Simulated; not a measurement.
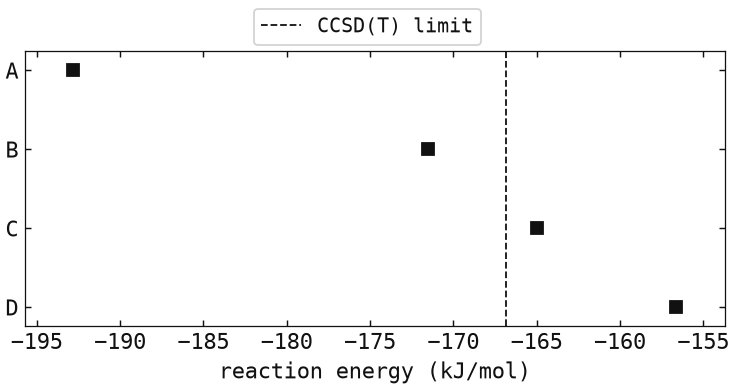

Electronic reaction energy of CH₈B₂Si (BBC[SiH3]) + CH₅NS (NCS) → CH₆BNS (BNCS) + CH₇BSi (BC[SiH3]) (SMILES in brackets) at several levels (functionals in def2-TZVPP unless a basis is named), isolated molecules at PBE0-D4 triple-zeta geometries, minima by their frequencies, no zero-point or thermal terms. The line is frozen-core CCSD(T) at the basis limit (MP2 extrapolated from triple and quadruple zeta, plus CCSD(T) less MP2 in a smaller set). No dispersion term is added to CAM-B3LYP and revPBE. The distance of MP2/def2-SVP to the limit includes basis error.

> The letters stand for CAM-B3LYP, MP2/def2-SVP, r2SCAN0-D4 and revPBE. Which is which?

A: MP2/def2-SVP (−192.8 kJ/mol); B: CAM-B3LYP (−171.5 kJ/mol); C: r2SCAN0-D4 (−165.0 kJ/mol); D: revPBE (−156.6 kJ/mol).

Caveats: one conformer of each flexible molecule.
